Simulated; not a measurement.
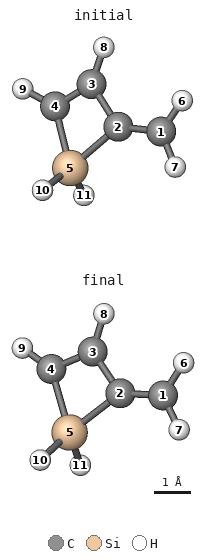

The structure of C$_{4}$H$_{6}$Si (coarse preliminary run) before (top) and after (bottom) a relaxation, at one scale.

A ball-and-stick model, seen at a tilt.

The start comes from a force field.

These are results of RKS PBE-D4/def2-SVP, not measurements. Set-up: force threshold 0.03 eV/Å; at most 200 steps.

Q: Describe what moved and what it gained.

A: The largest moves after the best rigid fit, 0.17 Å, are those of H10 and H11. By element the largest moves are H 0.17 Å, C 0.14 Å, Si 0.03 Å. Among the contacts that change: C3–C4 1.284 → 1.372 Å, C4–Si5 1.807 → 1.885 Å, Si5–H10 1.453 → 1.507 Å, C4–H9 1.153 → 1.099 Å. Bond angles that change, for instance: H10–Si5–H11 120.7° → 108.0°, C3–C4–Si5 101.7° → 91.2°, C4–C3–H8 137.9° → 127.6°. Over 7 accepted moves (8 points after the start) the energy falls by 83.1 kJ/mol. Largest force component: 8.1 eV/Å at the start, 0.012 eV/Å at the end. The line search rejected the trial step at point 4 of the run, counted from 0.

Timing: the run behind this (11 atoms in its input) took 10 s of wall time on 4 threads of Arm Neoverse V1. The command was `dft run in.yaml --threads 4 --pin off --events-out ev --progress --plain --max-ram 10444MiB`. The host was shared, so the time is rough. The program was a development build.
